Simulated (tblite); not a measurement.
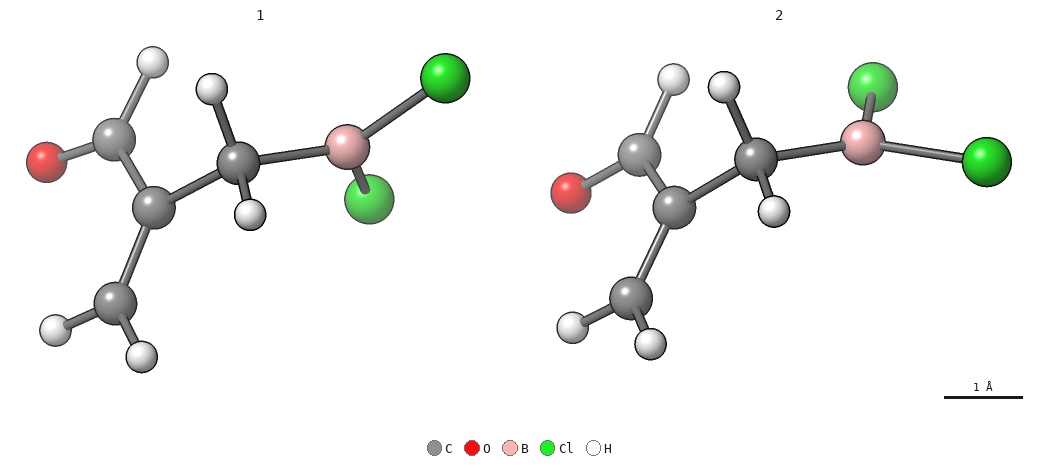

Two geometries of C₄H₅BCl₂O, drawn at one scale. One is the start of a relaxation, the other its converged end. Style: ball-and-stick. Shown from a free direction.

Theory: GFN2-xTB geometry optimisation, gas phase (tblite 0.8.0). 

**Which of the two is the end point?**

Structure 1 is the relaxed one. The atom that moves furthest after the best rigid fit is a Cl atom (1.46 Å). By element the largest moves are Cl 1.46 Å, H 0.43 Å, O 0.42 Å, C 0.25 Å, B 0.07 Å. Some distances before and after: B–Cl 1.848 → 1.717 Å, C–O 1.273 → 1.202 Å, C–C 1.449 → 1.477 Å, C–H 1.108 → 1.094 Å. Among the angles between lasting bonds that change: C–C–H 119.7° → 113.6°, C–C–C 121.1° → 116.5°, B–C–H 113.7° → 109.8°. Among other motions, groups turn about B–C by about 50°. Over 136 geometry steps the energy falls by 55.5 kJ/mol.

Timing: the GFN2-xTB geometry optimisation behind this (13 atoms in its input) took 1 s of wall time on one thread of Arm Neoverse V1, with a peak memory of 0.18 GiB. The host was shared with other jobs.
